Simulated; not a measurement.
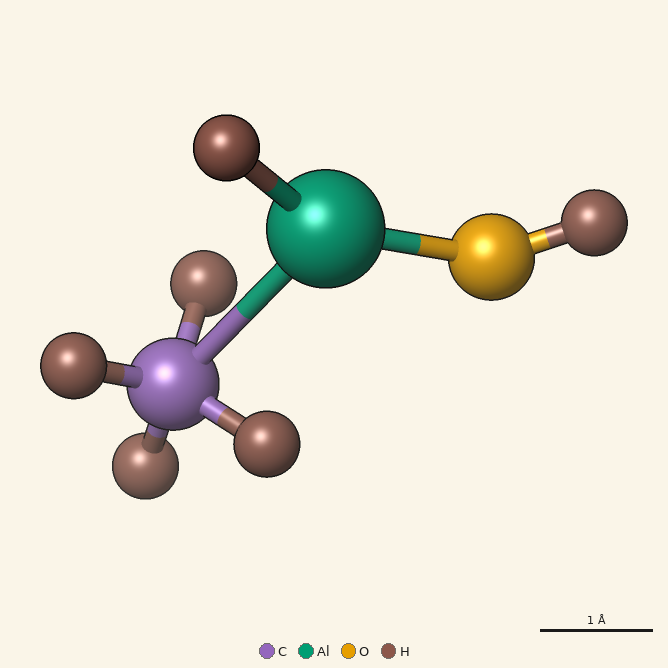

Rendered structure (ball-and-stick style). Every bond is drawn as one stick, whatever its order.

The species has charge +1 and is a spin singlet. Computed geometry: PBE-D4/def2-SVP optimisation. No frequency run is at hand to confirm it as a minimum.

Q: Which formula does it have?

A: CH₆AlO⁺, 9 atoms: 1 carbon, 6 hydrogen, 1 aluminium and 1 oxygen.

Q: How many bonds of each kind are drawn?

A: 4 C–H, 1 C–Al, 1 Al–O, 1 O–H, 1 Al–H. Sticks follow a distance rule.

Time and hardware: the run behind this (9 atoms in its input) took 12 s on 2 threads of Arm Neoverse V2. The host was shared with other jobs. The program was a development build.
